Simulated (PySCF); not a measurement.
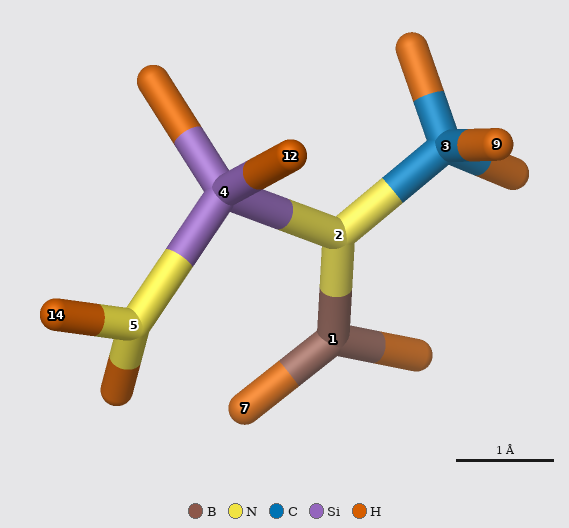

Fig. 1: The structure as given in the input (stick view, seen at a tilt; atoms are numbered from 1 in the order of the input).

CH$_{9}$BN$_{2}$Si: NMR shielding calculation

System: CH$_{9}$BN$_{2}$Si.
Method: GIAO BP86/pcSseg-1 NMR shielding, non-relativistic, gas phase (PySCF 2.14.0).

The geometry comes from this level: GFN2-xTB. Figures and captions count atoms from 1; the log counts them from 0 in places.

### The input
```
{"job": {"kind": "nmr", "xc": "BP86", "basis": "pcSseg-1", "pop": false}, "charge": 0, "multiplicity": 1}
B     -0.706051     0.935203    -1.208666
N     -0.538879     0.024082    -0.173682
C     -1.687169    -0.648992     0.404005
Si     0.980810    -0.495282     0.534052
N      2.165657     0.705205     0.229036
H     -1.784718     1.176976    -1.605224
H      0.229437     1.450834    -1.690796
H     -2.602182    -0.331163    -0.091052
H     -1.768721    -0.422556     1.469176
H     -1.591446    -1.732037     0.297916
H      1.249224    -1.842599    -0.005946
H      0.817650    -0.548113     1.990427
H      2.112062     1.219250    -0.635026
H      3.123649     0.508718     0.463612
```

The first line tells a small driver script what to run in PySCF; the rest is the geometry in Å.

Run on 1 CPU thread, shared host.

Launched with:
```bash
OMP_NUM_THREADS=1 python <driver script> task.json out
```

### Output
```
coarse grid: 11504 points
cycle   1  E = -467.2932132269  dE =  2.683e-01  |g| = 6.498e-01  |ddm| = 3.208e+00
cycle   2  E = -467.0919522043  dE =  2.013e-01  |g| = 1.139e+00  |ddm| = 1.758e+00
cycle   3  E = -467.3876475394  dE = -2.957e-01  |g| = 1.445e-01  |ddm| = 1.319e+00
cycle   4  E = -467.3923783368  dE = -4.731e-03  |g| = 5.762e-02  |ddm| = 1.529e-01
cycle   5  E = -467.3930707588  dE = -6.924e-04  |g| = 2.303e-02  |ddm| = 5.689e-02
cycle   6  E = -467.3931810679  dE = -1.103e-04  |g| = 6.148e-03  |ddm| = 2.354e-02
cycle   7  E = -467.3931905704  dE = -9.503e-06  |g| = 9.099e-04  |ddm| = 6.123e-03
final grid: 104680 points
cycle   8  E = -467.4232413994  dE = -3.526e-05  |g| = 6.039e-03  |ddm| = 2.649e-02
cycle   9  E = -467.4232295752  dE =  1.182e-05  |g| = 9.302e-03  |ddm| = 1.252e-02
cycle  10  E = -467.4232497274  dE = -2.015e-05  |g| = 1.312e-03  |ddm| = 8.295e-03
cycle  11  E = -467.4232500854  dE = -3.580e-07  |g| = 4.756e-04  |ddm| = 1.298e-03
cycle  12  E = -467.4232501304  dE = -4.497e-08  |g| = 1.410e-04  |ddm| = 3.416e-04
cycle  13  E = -467.4232501348  dE = -4.443e-09  |g| = 2.856e-05  |ddm| = 1.357e-04
cycle  14  E = -467.4232501350  dE = -1.538e-10  |g| = 9.888e-06  |ddm| = 2.955e-05
```

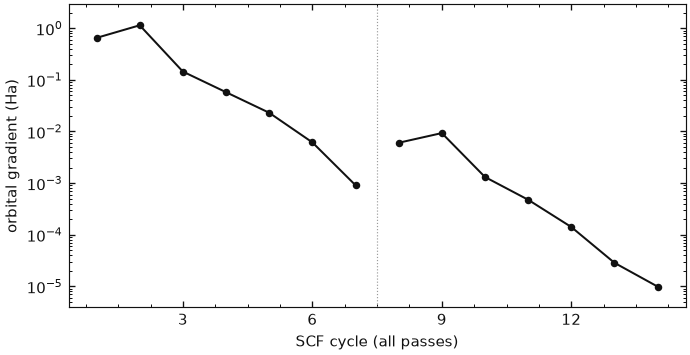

Fig. 2: Convergence of the self-consistent field: orbital gradient against the SCF cycle. The dotted line marks the change from a coarse to the final integration grid. The first 7 cycles use a coarse grid, the final grid takes over at cycle 8, and the field converges after 14 cycles in all.

```
converged SCF energy = -467.4232501350

GIAO shielding tensors (ppm)
atom      isotropic    diamagn.    paramagn.     s11        s22        s33       span
  0 B       57.561     198.489    -140.927     23.244     38.941    110.499     87.255
  1 N      119.610     324.602    -204.992    -11.782    129.652    240.960    252.742
  2 C      137.160     245.167    -108.008    107.034    122.209    182.235     75.201
  3 Si     362.128     881.683    -519.555    329.283    344.740    412.361     83.078
  4 N      257.243     316.464     -59.221    215.698    249.373    306.658     90.959
  5 H       26.503      31.845      -5.342     24.314     26.809     28.386      4.072
  6 H       27.031      33.561      -6.530     24.734     26.168     30.190      5.456
  7 H       28.139      29.380      -1.241     24.918     27.006     32.493      7.575
  8 H       28.419      29.364      -0.945     24.505     26.615     34.137      9.632
  9 H       28.493      29.147      -0.655     24.675     26.529     34.275      9.600
 10 H       25.967      30.176      -4.209     22.644     24.255     31.003      8.359
 11 H       26.483      30.314      -3.830     22.934     25.343     31.173      8.239
 12 H       31.043      32.565      -1.521     22.685     28.873     41.572     18.887
 13 H       31.878      29.427       2.452     24.491     27.370     43.775     19.284
```

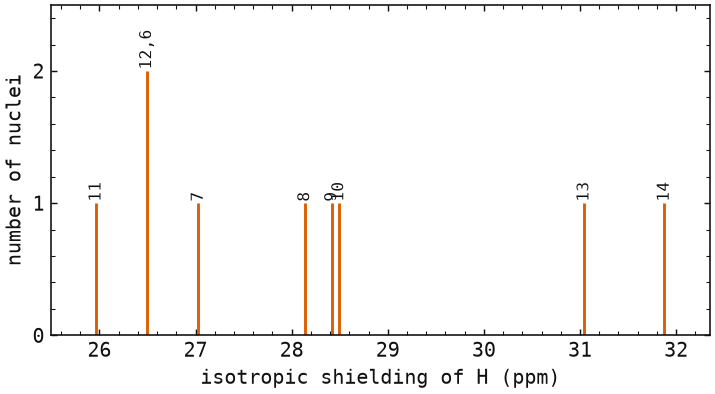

Fig. 3: Isotropic shieldings of the hydrogen nuclei in this fixed geometry, labelled by atom number; shielding grows to the right, so chemical shift grows to the left. The least shielded is H11 (26.0 ppm), the most shielded H14 (31.9 ppm).

### Results in brief

- outcome: converged
- total energy: −467.423250 hartree
- HOMO: −6.09 eV
- LUMO: −0.91 eV
- dipole moment: 1.41 D
- isotropic shielding, B: 57.6 ppm
- isotropic shielding, N: 119.6 to 257.2 ppm
- isotropic shielding, C: 137.2 ppm
- isotropic shielding, Si: 362.1 ppm
- isotropic shielding, H: 26.0 to 31.9 ppm
- wall time: 14 s
- peak memory: 0.61 GiB

Hardware: one thread of Arm Neoverse V2. The machine was shared with other jobs.
